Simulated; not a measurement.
# Run report: ZrSc3, single-point calculation

The run: single-point calculation of ZrSc3 (P6₃/mmc, 8 atoms in the cell). Method and program: DFT, PBE, plane waves, PAW.

The structure was made by swapping elements on the sites of another compound; it need not be a known phase.

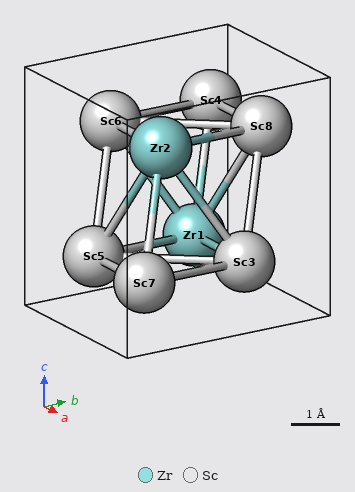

Figure 1. The structure as given in the input (ball-and-stick view of the cell of the calculation, seen slightly off an axis; atoms are numbered from 1 in the order of the input). Near neighbours in the crystal (not all of them lie inside the picture): Zr has 12 Sc at 3.18 to 3.29 Å; Sc has 8 Sc at 3.21 to 3.34 Å and 4 Zr at 3.18 to 3.29 Å.

**The input**
```yaml
crystal:
  lattice:
    - [6.586891583, 0.0, 0.0]
    - [-3.2934457915, 5.7044154428, 0.0]
    - [0.0, 0.0, 5.1348886499]
  atoms:
    - { symbol: zr, position: [0.3333333333, 0.6666666667, 0.25] }
    - { symbol: Zr, position: [0.6666666667, 0.3333333333, 0.75] }
    - { symbol: Sc, position: [0.8309720129, 0.6619440259, 0.25] }
    - { symbol: Sc, position: [0.1690279871, 0.8309720129, 0.75] }
    - { symbol: Sc, position: [0.3380559741, 0.1690279871, 0.25] }
    - { symbol: Sc, position: [0.1690279871, 0.3380559741, 0.75] }
    - { symbol: Sc, position: [0.8309720129, 0.1690279871, 0.25] }
    - { symbol: Sc, position: [0.6619440259, 0.8309720129, 0.75] }
basis:
  ecutwfc: 420
kpoints:
  mp_grid: { grid: [6, 6, 8] }
hamiltonian:
  xc: pbe
scf:
  occupations: { method: gaussian, width: 0.1 }
  max_iter: 50
output:
  forces: true
  eigenvalues: true
  stress: true
```

Run on 1 thread of Arm Neoverse V1, 24 GiB of memory available, shared host.

Launched with:
```bash
dft run input.yaml --threads 1 --pin off --max-ram 2560MiB --backend cpu --events-out ev --progress --plain --runs-dir out
```

**The program's output**
```
Error: YAML parse error: error: line 7 column 17: `zr` is not an element symbol (H … Og, case-exact)
 --> <input>:7:17
  |
5 |     - [0.0, 0.0, 5.1348886499]
6 |   atoms:
7 |     - { symbol: zr, position: [0.3333333333, 0.6666666667, 0.25] }
  |                 ^ `zr` is not an element symbol (H … Og, case-exact)
8 |     - { symbol: Zr, position: [0.6666666667, 0.3333333333, 0.75] }
9 |     - { symbol: Sc, position: [0.8309720129, 0.6619440259, 0.25] }
  |
```

**Outcome**

- outcome: refused by the program
- space group (tolerance 0.01 Å): P6₃/mmc (194)

**Diagnosis**

The input was spoiled on purpose: an unknown element (`crystal.atoms[0].symbol`). The program refused the input: “YAML parse error: error: line 7 column 17: `zr` is not an element symbol (H … Og, case-exact) --> <input>:7:17 | 5 | - [0.0, 0.0, 5.1348886499] 6 | atoms: 7 | - { symbol: zr, position: [0.3333333333, 0.6666666667, 0.25] } | ^ `zr` is not an element symbol (H … Og, case-exact) 8 | - { symbol: Zr, position: …”

Timing: the run behind this (8 atoms in its input) lasted 0.02 s of wall time on one thread of Arm Neoverse V1. The machine was shared, and the program was a development build.
